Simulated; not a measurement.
# Molecular dynamics, with input and output: WH$_{2}$Cl$_{2}$OF$_{4}$ (part 1 of 3)

System: WH$_{2}$Cl$_{2}$OF$_{4}$.
Method: RKS PBE/def2-SVP.

It belongs to a series of runs on one base structure; here: dynamics from the highest image of the converged band. Figures and captions count atoms from 1; the log counts them from 0 in places.

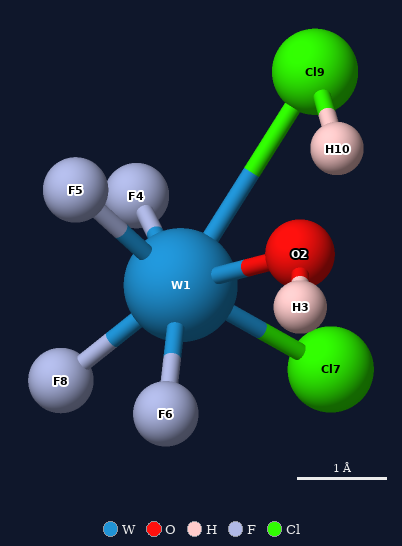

Fig. 1: The starting structure (ball-and-stick view, seen at a tilt; atoms are numbered from 1 in the order of the input). Sticks mark near contacts. Bond lengths as drawn: Cl–H 1.46 Å, Cl–W 2.30 to 2.84 Å, F–W 1.87 to 1.90 Å, H–O 0.98 Å and O–W 2.03 Å.

### Key numbers

```json
{"quantity": "outcome", "value": "finished"}
{"quantity": "mean temperature over the second half", "value": "386 K"}
{"quantity": "trajectory", "value": "200 steps, 100 fs"}
{"quantity": "ensemble", "value": "nve"}
{"quantity": "temperature in the input", "value": "300.0 K"}
{"quantity": "time step", "value": "0.5 fs"}
{"quantity": "potential energy (last step)", "value": "−39786.1875 eV"}
{"quantity": "mean-field energy (last step)", "value": "−39786.1875 eV"}
{"quantity": "largest force (length of the vector) (last step)", "value": "1.225 eV/Å"}
{"quantity": "hardware", "value": "4 threads of Intel Xeon (Granite Rapids), 32 GiB of memory available, shared host"}
{"quantity": "wall time", "value": "4 min (CPU time 15 min)"}
{"quantity": "peak memory", "value": "0.25 GiB"}
```

### Remarks

So short a trajectory is not equilibrated.

### Input file
```yaml
crystal:
  periodic: [false, false, false]
  atoms:
    - { symbol: W, position_ang: [0.114277, -0.178135, 0.000619] }
    - { symbol: O, position_ang: [-0.284461, -0.628517, 1.941399] }
    - { symbol: H, position_ang: [-1.159876, -0.38767, 2.308022] }
    - { symbol: F, position_ang: [1.700132, -0.237122, -1.000185] }
    - { symbol: F, position_ang: [0.695203, 1.486591, 0.632013] }
    - { symbol: F, position_ang: [-1.714871, 0.260575, 0.287512] }
    - { symbol: Cl, position_ang: [-0.267209, -2.377921, -0.534824] }
    - { symbol: F, position_ang: [-0.466807, 0.484458, -1.651617] }
    - { symbol: Cl, position_ang: [2.221159, -1.098216, 1.662809] }
    - { symbol: H, position_ang: [0.931053, -0.953143, 2.325754] }
basis:
  gaussian: { orbitals: def2-SVP }
hamiltonian:
  xc: pbe
md:
  timestep: 0.5
  n_steps: 200
  ensemble: nve
  temperature: 300.0
  initial_velocities: maxwell_boltzmann
  seed: 3943
```

Run as:
```bash
dft run input.yaml --threads 4 --pin off --max-ram 5120MiB --backend cpu --events-out ev --progress --plain --runs-dir out
```

### Output
```
Engine: dft, x86_64-unknown-linux-gnu
Functional definition: PBE
  parameter kappa = 0.804
  parameter beta = 0.06672455060314922
  exchange = pbe_x(kappa = kappa, mu = beta*pi^2/3)
  correlation = pbe_c(beta = beta)
1548 factors; their error is unknown
mean field evaluation 1: about -39770.7418 eV, gradient 9.2e1 eV
mean field evaluation 2: about -39503.9505 eV, gradient 3.3e2 eV
mean field evaluation 4: about -39782.2005 eV, gradient 4.5e1 eV
mean field evaluation 8: about -39786.0986 eV, gradient 6.5e-1 eV
mean field evaluation 16: about -39786.0099 eV, gradient 1.9e-2 eV
mean field -39786.00986273 eV, -1462.1088945291 hartree, gradient 4.6e-5 eV, S^2 0.000000; 0 other end points of the search recorded, 0 dependent functions left out
the calculation of the forces begins
reference -39786.00993439 eV, -1462.1088971627 hartree; 47, 47 occupied and 101, 101 virtual orbitals, 1548 factors
md step     0: t =     0.00 fs  T =   300.0 K  F+E_penalty+E_count = -39786.00986273 eV  E_kin = 0.310224 eV  conserved = -39785.69963873 eV  (35 SCF iters)
these checks for a lower state are left out or cut short: starts, cluster_reference, orbital_swaps, neighbouring_geometries, increment
1548 factors; their error is unknown
mean field -39786.00845857 eV, -1462.1088429272 hartree, gradient 1.7e-5 eV, S^2 0.000000; 0 other end points of the search recorded, 0 dependent functions left out
the calculation of the forces begins
reference -39786.00853022 eV, -1462.1088455605 hartree; 47, 47 occupied and 101, 101 virtual orbitals, 1548 factors
md step     1: t =     0.50 fs  T =   298.7 K  F+E_penalty+E_count = -39786.00845857 eV  E_kin = 0.308855 eV  conserved = -39785.69960314 eV  (33 SCF iters)
[... from here on the SCF iterations and repeated set-up lines of each step are left out, up to the last step ...]
md step     2: t =     1.00 fs  T =   295.1 K  F+E_penalty+E_count = -39786.00470523 eV  E_kin = 0.305171 eV  conserved = -39785.69953378 eV  (33 SCF iters)
md step     3: t =     1.50 fs  T =   290.3 K  F+E_penalty+E_count = -39785.99965060 eV  E_kin = 0.300195 eV  conserved = -39785.69945568 eV  (33 SCF iters)
md step     4: t =     2.00 fs  T =   285.4 K  F+E_penalty+E_count = -39785.99449406 eV  E_kin = 0.295100 eV  conserved = -39785.69939402 eV  (33 SCF iters)
md step     5: t =     2.50 fs  T =   281.2 K  F+E_penalty+E_count = -39785.99018987 eV  E_kin = 0.290824 eV  conserved = -39785.69936550 eV  (33 SCF iters)
md step     6: t =     3.00 fs  T =   278.3 K  F+E_penalty+E_count = -39785.98717463 eV  E_kin = 0.287799 eV  conserved = -39785.69937576 eV  (33 SCF iters)
md step     7: t =     3.50 fs  T =   276.4 K  F+E_penalty+E_count = -39785.98528085 eV  E_kin = 0.285863 eV  conserved = -39785.69941766 eV  (33 SCF iters)
md step     8: t =     4.00 fs  T =   275.0 K  F+E_penalty+E_count = -39785.98385427 eV  E_kin = 0.284381 eV  conserved = -39785.69947337 eV  (33 SCF iters)
md step     9: t =     4.50 fs  T =   273.2 K  F+E_penalty+E_count = -39785.98204020 eV  E_kin = 0.282521 eV  conserved = -39785.69951954 eV  (32 SCF iters)
md step    10: t =     5.00 fs  T =   270.4 K  F+E_penalty+E_count = -39785.97914979 eV  E_kin = 0.279613 eV  conserved = -39785.69953678 eV  (32 SCF iters)
md step    11: t =     5.50 fs  T =   266.4 K  F+E_penalty+E_count = -39785.97495881 eV  E_kin = 0.275439 eV  conserved = -39785.69952011 eV  (31 SCF iters)
md step    12: t =     6.00 fs  T =   261.4 K  F+E_penalty+E_count = -39785.96977732 eV  E_kin = 0.270293 eV  conserved = -39785.69948430 eV  (32 SCF iters)
md step    13: t =     6.50 fs  T =   256.0 K  F+E_penalty+E_count = -39785.96421315 eV  E_kin = 0.264755 eV  conserved = -39785.69945829 eV  (33 SCF iters)
md step    14: t =     7.00 fs  T =   250.7 K  F+E_penalty+E_count = -39785.95873106 eV  E_kin = 0.259265 eV  conserved = -39785.69946603 eV  (33 SCF iters)
md step    15: t =     7.50 fs  T =   245.4 K  F+E_penalty+E_count = -39785.95329070 eV  E_kin = 0.253783 eV  conserved = -39785.69950794 eV  (33 SCF iters)
md step    16: t =     8.00 fs  T =   239.6 K  F+E_penalty+E_count = -39785.94733986 eV  E_kin = 0.247783 eV  conserved = -39785.69955676 eV  (33 SCF iters)
md step    17: t =     8.50 fs  T =   232.7 K  F+E_penalty+E_count = -39785.94021272 eV  E_kin = 0.240637 eV  conserved = -39785.69957582 eV  (33 SCF iters)
md step    18: t =     9.00 fs  T =   224.5 K  F+E_penalty+E_count = -39785.93167819 eV  E_kin = 0.232135 eV  conserved = -39785.69954308 eV  (33 SCF iters)
md step    19: t =     9.50 fs  T =   215.5 K  F+E_penalty+E_count = -39785.92227508 eV  E_kin = 0.222810 eV  conserved = -39785.69946512 eV  (33 SCF iters)
md step    20: t =    10.00 fs  T =   206.8 K  F+E_penalty+E_count = -39785.91321755 eV  E_kin = 0.213844 eV  conserved = -39785.69937372 eV  (33 SCF iters)
md step    21: t =    10.50 fs  T =   199.8 K  F+E_penalty+E_count = -39785.90592176 eV  E_kin = 0.206614 eV  conserved = -39785.69930806 eV  (35 SCF iters)
md step    22: t =    11.00 fs  T =   195.5 K  F+E_penalty+E_count = -39785.90140877 eV  E_kin = 0.202113 eV  conserved = -39785.69929595 eV  (33 SCF iters)
md step    23: t =    11.50 fs  T =   193.9 K  F+E_penalty+E_count = -39785.89986810 eV  E_kin = 0.200523 eV  conserved = -39785.69934497 eV  (33 SCF iters)
md step    24: t =    12.00 fs  T =   194.5 K  F+E_penalty+E_count = -39785.90054641 eV  E_kin = 0.201108 eV  conserved = -39785.69943887 eV  (33 SCF iters)
md step    25: t =    12.50 fs  T =   195.8 K  F+E_penalty+E_count = -39785.90198631 eV  E_kin = 0.202439 eV  conserved = -39785.69954712 eV  (33 SCF iters)
md step    26: t =    13.00 fs  T =   196.2 K  F+E_penalty+E_count = -39785.90250048 eV  E_kin = 0.202866 eV  conserved = -39785.69963456 eV  (33 SCF iters)
md step    27: t =    13.50 fs  T =   194.4 K  F+E_penalty+E_count = -39785.90072682 eV  E_kin = 0.201056 eV  conserved = -39785.69967098 eV  (33 SCF iters)
md step    28: t =    14.00 fs  T =   190.0 K  F+E_penalty+E_count = -39785.89610542 eV  E_kin = 0.196465 eV  conserved = -39785.69964023 eV  (33 SCF iters)
md step    29: t =    14.50 fs  T =   183.3 K  F+E_penalty+E_count = -39785.88913003 eV  E_kin = 0.189583 eV  conserved = -39785.69954737 eV  (33 SCF iters)
md step    30: t =    15.00 fs  T =   175.8 K  F+E_penalty+E_count = -39785.88126068 eV  E_kin = 0.181839 eV  conserved = -39785.69942158 eV  (33 SCF iters)
md step    31: t =    15.50 fs  T =   169.4 K  F+E_penalty+E_count = -39785.87446626 eV  E_kin = 0.175159 eV  conserved = -39785.69930761 eV  (33 SCF iters)
md step    32: t =    16.00 fs  T =   165.6 K  F+E_penalty+E_count = -39785.87052924 eV  E_kin = 0.171282 eV  conserved = -39785.69924755 eV  (33 SCF iters)
md step    33: t =    16.50 fs  T =   165.5 K  F+E_penalty+E_count = -39785.87039707 eV  E_kin = 0.171137 eV  conserved = -39785.69926044 eV  (33 SCF iters)
md step    34: t =    17.00 fs  T =   168.8 K  F+E_penalty+E_count = -39785.87388513 eV  E_kin = 0.174551 eV  conserved = -39785.69933434 eV  (33 SCF iters)
md step    35: t =    17.50 fs  T =   174.5 K  F+E_penalty+E_count = -39785.87985263 eV  E_kin = 0.180416 eV  conserved = -39785.69943630 eV  (33 SCF iters)
md step    36: t =    18.00 fs  T =   181.0 K  F+E_penalty+E_count = -39785.88670857 eV  E_kin = 0.187178 eV  conserved = -39785.69953100 eV  (34 SCF iters)
md step    37: t =    18.50 fs  T =   187.0 K  F+E_penalty+E_count = -39785.89296432 eV  E_kin = 0.193369 eV  conserved = -39785.69959560 eV  (34 SCF iters)
md step    38: t =    19.00 fs  T =   191.5 K  F+E_penalty+E_count = -39785.89760725 eV  E_kin = 0.197985 eV  conserved = -39785.69962190 eV  (34 SCF iters)
md step    39: t =    19.50 fs  T =   194.0 K  F+E_penalty+E_count = -39785.90024090 eV  E_kin = 0.200629 eV  conserved = -39785.69961200 eV  (34 SCF iters)
md step    40: t =    20.00 fs  T =   194.8 K  F+E_penalty+E_count = -39785.90105558 eV  E_kin = 0.201483 eV  conserved = -39785.69957269 eV  (34 SCF iters)
md step    41: t =    20.50 fs  T =   194.6 K  F+E_penalty+E_count = -39785.90071239 eV  E_kin = 0.201199 eV  conserved = -39785.69951353 eV  (33 SCF iters)
md step    42: t =    21.00 fs  T =   194.1 K  F+E_penalty+E_count = -39785.90017255 eV  E_kin = 0.200724 eV  conserved = -39785.69944902 eV  (33 SCF iters)
md step    43: t =    21.50 fs  T =   194.4 K  F+E_penalty+E_count = -39785.90045837 eV  E_kin = 0.201060 eV  conserved = -39785.69939831 eV  (35 SCF iters)
md step    44: t =    22.00 fs  T =   196.3 K  F+E_penalty+E_count = -39785.90235566 eV  E_kin = 0.202976 eV  conserved = -39785.69937916 eV  (33 SCF iters)
md step    45: t =    22.50 fs  T =   199.9 K  F+E_penalty+E_count = -39785.90614355 eV  E_kin = 0.206744 eV  conserved = -39785.69939985 eV  (32 SCF iters)
md step    46: t =    23.00 fs  T =   205.0 K  F+E_penalty+E_count = -39785.91148481 eV  E_kin = 0.212034 eV  conserved = -39785.69945127 eV  (33 SCF iters)
md step    47: t =    23.50 fs  T =   210.9 K  F+E_penalty+E_count = -39785.91757242 eV  E_kin = 0.218062 eV  conserved = -39785.69951079 eV  (34 SCF iters)
md step    48: t =    24.00 fs  T =   216.5 K  F+E_penalty+E_count = -39785.92347070 eV  E_kin = 0.223914 eV  conserved = -39785.69955627 eV  (34 SCF iters)
md step    49: t =    24.50 fs  T =   221.3 K  F+E_penalty+E_count = -39785.92844603 eV  E_kin = 0.228866 eV  conserved = -39785.69957955 eV  (33 SCF iters)
md step    50: t =    25.00 fs  T =   224.8 K  F+E_penalty+E_count = -39785.93209049 eV  E_kin = 0.232501 eV  conserved = -39785.69958917 eV  (33 SCF iters)
md step    51: t =    25.50 fs  T =   226.9 K  F+E_penalty+E_count = -39785.93421337 eV  E_kin = 0.234617 eV  conserved = -39785.69959588 eV  (34 SCF iters)
md step    52: t =    26.00 fs  T =   227.3 K  F+E_penalty+E_count = -39785.93468421 eV  E_kin = 0.235083 eV  conserved = -39785.69960166 eV  (34 SCF iters)
md step    53: t =    26.50 fs  T =   226.1 K  F+E_penalty+E_count = -39785.93341519 eV  E_kin = 0.233819 eV  conserved = -39785.69959576 eV  (34 SCF iters)
md step    54: t =    27.00 fs  T =   223.3 K  F+E_penalty+E_count = -39785.93052132 eV  E_kin = 0.230956 eV  conserved = -39785.69956529 eV  (34 SCF iters)
md step    55: t =    27.50 fs  T =   219.5 K  F+E_penalty+E_count = -39785.92650565 eV  E_kin = 0.226997 eV  conserved = -39785.69950815 eV  (34 SCF iters)
md step    56: t =    28.00 fs  T =   215.5 K  F+E_penalty+E_count = -39785.92228389 eV  E_kin = 0.222846 eV  conserved = -39785.69943766 eV  (34 SCF iters)
md step    57: t =    28.50 fs  T =   212.4 K  F+E_penalty+E_count = -39785.91897715 eV  E_kin = 0.219600 eV  conserved = -39785.69937688 eV  (33 SCF iters)
md step    58: t =    29.00 fs  T =   211.0 K  F+E_penalty+E_count = -39785.91754720 eV  E_kin = 0.218197 eV  conserved = -39785.69934997 eV  (34 SCF iters)
md step    59: t =    29.50 fs  T =   211.8 K  F+E_penalty+E_count = -39785.91841910 eV  E_kin = 0.219047 eV  conserved = -39785.69937218 eV  (34 SCF iters)
md step    60: t =    30.00 fs  T =   214.5 K  F+E_penalty+E_count = -39785.92123919 eV  E_kin = 0.221794 eV  conserved = -39785.69944537 eV  (33 SCF iters)
md step    61: t =    30.50 fs  T =   217.9 K  F+E_penalty+E_count = -39785.92485952 eV  E_kin = 0.225306 eV  conserved = -39785.69955340 eV  (34 SCF iters)
md step    62: t =    31.00 fs  T =   220.4 K  F+E_penalty+E_count = -39785.92759377 eV  E_kin = 0.227929 eV  conserved = -39785.69966523 eV  (34 SCF iters)
md step    63: t =    31.50 fs  T =   220.5 K  F+E_penalty+E_count = -39785.92771103 eV  E_kin = 0.227970 eV  conserved = -39785.69974131 eV  (34 SCF iters)
md step    64: t =    32.00 fs  T =   216.9 K  F+E_penalty+E_count = -39785.92405970 eV  E_kin = 0.224314 eV  conserved = -39785.69974558 eV  (35 SCF iters)
md step    65: t =    32.50 fs  T =   209.8 K  F+E_penalty+E_count = -39785.91662178 eV  E_kin = 0.216960 eV  conserved = -39785.69966219 eV  (34 SCF iters)
md step    66: t =    33.00 fs  T =   200.4 K  F+E_penalty+E_count = -39785.90673809 eV  E_kin = 0.207228 eV  conserved = -39785.69950992 eV  (34 SCF iters)
md step    67: t =    33.50 fs  T =   190.9 K  F+E_penalty+E_count = -39785.89679470 eV  E_kin = 0.197451 eV  conserved = -39785.69934395 eV  (34 SCF iters)
md step    68: t =    34.00 fs  T =   183.9 K  F+E_penalty+E_count = -39785.88937004 eV  E_kin = 0.190136 eV  conserved = -39785.69923362 eV  (34 SCF iters)
md step    69: t =    34.50 fs  T =   180.8 K  F+E_penalty+E_count = -39785.88616808 eV  E_kin = 0.186939 eV  conserved = -39785.69922874 eV  (33 SCF iters)
md step    70: t =    35.00 fs  T =   181.7 K  F+E_penalty+E_count = -39785.88726332 eV  E_kin = 0.187933 eV  conserved = -39785.69933044 eV  (34 SCF iters)
md step    71: t =    35.50 fs  T =   185.3 K  F+E_penalty+E_count = -39785.89108436 eV  E_kin = 0.191594 eV  conserved = -39785.69948995 eV  (34 SCF iters)
md step    72: t =    36.00 fs  T =   189.1 K  F+E_penalty+E_count = -39785.89515082 eV  E_kin = 0.195514 eV  conserved = -39785.69963684 eV  (34 SCF iters)
md step    73: t =    36.50 fs  T =   190.9 K  F+E_penalty+E_count = -39785.89715152 eV  E_kin = 0.197437 eV  conserved = -39785.69971431 eV  (34 SCF iters)
md step    74: t =    37.00 fs  T =   189.7 K  F+E_penalty+E_count = -39785.89582465 eV  E_kin = 0.196122 eV  conserved = -39785.69970216 eV  (33 SCF iters)
md step    75: t =    37.50 fs  T =   185.4 K  F+E_penalty+E_count = -39785.89129408 eV  E_kin = 0.191678 eV  conserved = -39785.69961636 eV  (34 SCF iters)
md step    76: t =    38.00 fs  T =   179.2 K  F+E_penalty+E_count = -39785.88484620 eV  E_kin = 0.185352 eV  conserved = -39785.69949451 eV  (34 SCF iters)
md step    77: t =    38.50 fs  T =   173.1 K  F+E_penalty+E_count = -39785.87835651 eV  E_kin = 0.178978 eV  conserved = -39785.69937807 eV  (34 SCF iters)
md step    78: t =    39.00 fs  T =   168.6 K  F+E_penalty+E_count = -39785.87363658 eV  E_kin = 0.174337 eV  conserved = -39785.69930004 eV  (34 SCF iters)
md step    79: t =    39.50 fs  T =   166.9 K  F+E_penalty+E_count = -39785.87190978 eV  E_kin = 0.172633 eV  conserved = -39785.69927722 eV  (34 SCF iters)
md step    80: t =    40.00 fs  T =   168.5 K  F+E_penalty+E_count = -39785.87353741 eV  E_kin = 0.174228 eV  conserved = -39785.69930914 eV  (34 SCF iters)
md step    81: t =    40.50 fs  T =   172.8 K  F+E_penalty+E_count = -39785.87802727 eV  E_kin = 0.178648 eV  conserved = -39785.69937909 eV  (34 SCF iters)
md step    82: t =    41.00 fs  T =   178.7 K  F+E_penalty+E_count = -39785.88429502 eV  E_kin = 0.184835 eV  conserved = -39785.69946049 eV  (34 SCF iters)
md step    83: t =    41.50 fs  T =   185.2 K  F+E_penalty+E_count = -39785.89108074 eV  E_kin = 0.191554 eV  conserved = -39785.69952694 eV  (34 SCF iters)
md step    84: t =    42.00 fs  T =   191.3 K  F+E_penalty+E_count = -39785.89736641 eV  E_kin = 0.197805 eV  conserved = -39785.69956146 eV  (34 SCF iters)
```
